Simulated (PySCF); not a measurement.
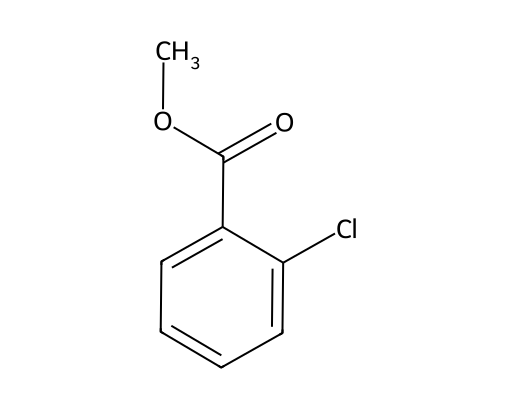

Skeletal drawing of a molecule.

Question: Transcribe the drawing into SMILES.

Answer: COC(=O)c1ccccc1Cl

Question: What is the molecular formula?

Answer: C8H7ClO2.

Question: An optimisation with PBE0-D3(BJ)/def2-SVP gave a structure of which point group?

Answer: C1. Other conformers may differ.

The parts below concern this one geometry. Atoms keep their numbers from picture to picture. The geometry was computed by an optimisation with PBE0-D3(BJ)/def2-SVP. No frequency run is at hand to confirm it as a minimum.

Geometry

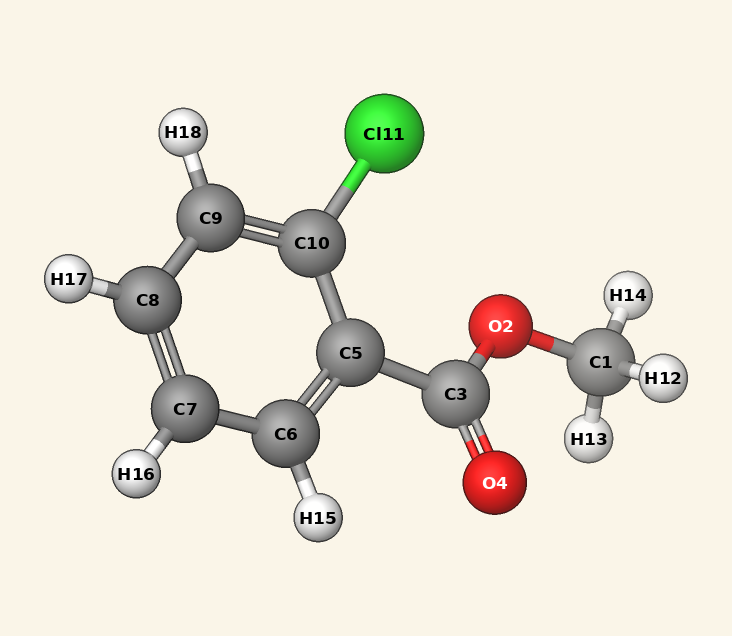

Numbered structure. No frequency run is at hand to confirm it as a minimum.

Question: What is the geometry at C5?

Answer: C5 has 3 neighbours (C3 at 1.50, C6 at 1.40, C10 at 1.41 Å); the arrangement is trigonal planar.

Question: Describe the coordination of atom 7.

Answer: C7 has 3 neighbours (C6 at 1.39, C8 at 1.39, H16 at 1.09 Å); the arrangement is trigonal planar.

Question: What is the geometry at C3?

Answer: C3 has 3 neighbours (O2 at 1.33, O4 at 1.21, C5 at 1.50 Å); the arrangement is trigonal planar.

Question: Describe the coordination of atom 1.

Answer: C1 has 4 neighbours (O2 at 1.42, H12 at 1.10, H13 at 1.10, H14 at 1.10 Å); the arrangement is tetrahedral.

Question: Which bond is the longest?

Answer: C10–Cl11, 1.730 Å.

Question: What is the dihedral angle O2–C3–C5–C6?

Answer: 162° in size, that is anti.

Electronic properties

No frequency run is at hand to confirm it as a minimum. Properties computed with PBE0/pcSseg-1 in chloroform (IEF-PCM) (PySCF 2.14.0).

Predict the main results.

- dipole moment: 1.64 D
- HOMO energy (Kohn–Sham orbital): −7.41 eV
- LUMO energy (Kohn–Sham orbital): −1.60 eV
- HOMO–LUMO gap: 5.81 eV

Ring current

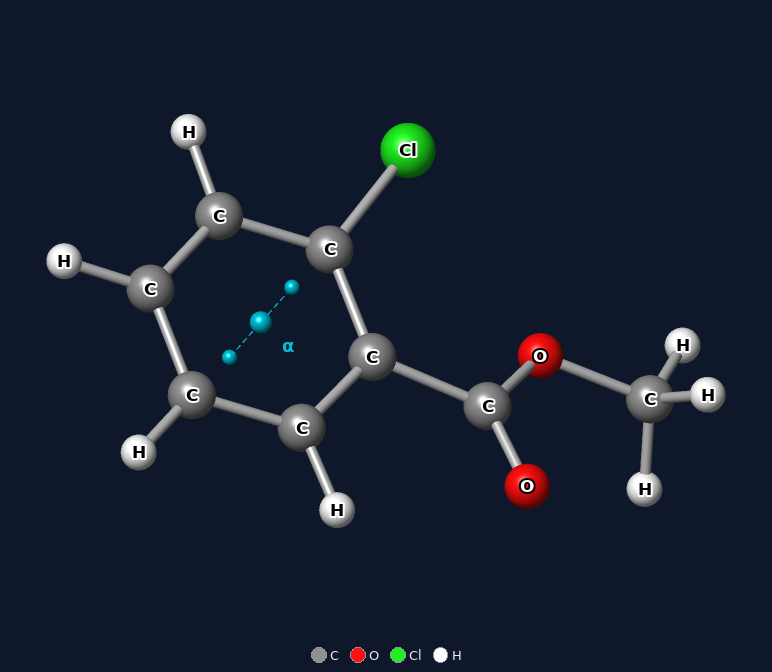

The small points mark where nucleus-independent chemical shifts (NICS) were computed: at the centre of each lettered ring and 1 Å above and below it. No frequency run is at hand to confirm it as a minimum. Level of theory: GIAO PBE0/pcSseg-1 NMR shielding, non-relativistic, IEF-PCM acetone (PySCF 2.14.0).

Give NICS(0), NICS(1) and the out-of-plane component NICS(1)zz for each ring (means of the two sides).

```csv
ring,members,NICS(0),NICS(1),NICS(1)zz
α,C6,−8.8,−11.0,−26.1
```

Values in ppm.

Question: What do the values say about the ring currents?

Answer: Ring α: diatropic, as in an aromatic ring. NICS is one index among several.

NMR shielding

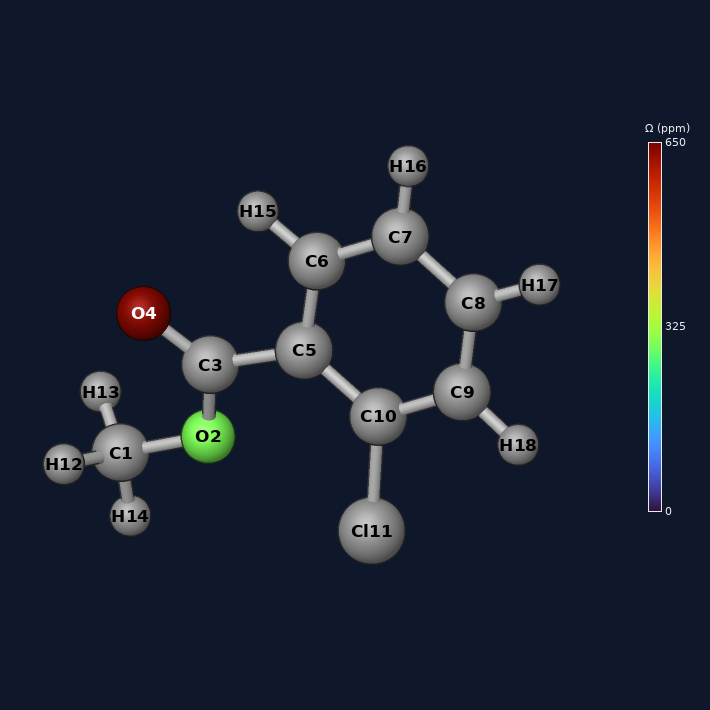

The O atoms are coloured by the span of their shielding tensor. No frequency run is at hand to confirm it as a minimum. Properties computed with GIAO PBE0/pcSseg-1 NMR shielding, non-relativistic, IEF-PCM chloroform (PySCF 2.14.0). Principal shieldings σ11 ≤ σ22 ≤ σ33, span Ω = σ33 − σ11, skew κ = 3(σiso − σ22)/Ω.

Question: Which O atom has the most anisotropic shielding?

Answer: O4, with a span of 637 ppm.

Give the shielding tensors of the O atoms.

| atom | σ11 | σ22 | σ33 | σiso | Ω | κ |
| --- | --- | --- | --- | --- | --- | --- |
| O2 | −45.5 | 219.1 | 250.3 | 141.3 | 295.8 | −0.79 |
| O4 | −321.1 | −204.9 | 315.5 | −70.1 | 636.7 | 0.63 |

Shieldings and span in ppm.

Wall time of the runs with 18 atoms in the input: PBE0/pcSseg-1 NMR shielding (2 runs), 2.2 to 2.4 min each; PBE0-D3(BJ)/def2-SVP geometry optimisation, 9.8 min. They ran on one thread (processor not recorded). The times give a sense of scale, and aren't a controlled comparison.
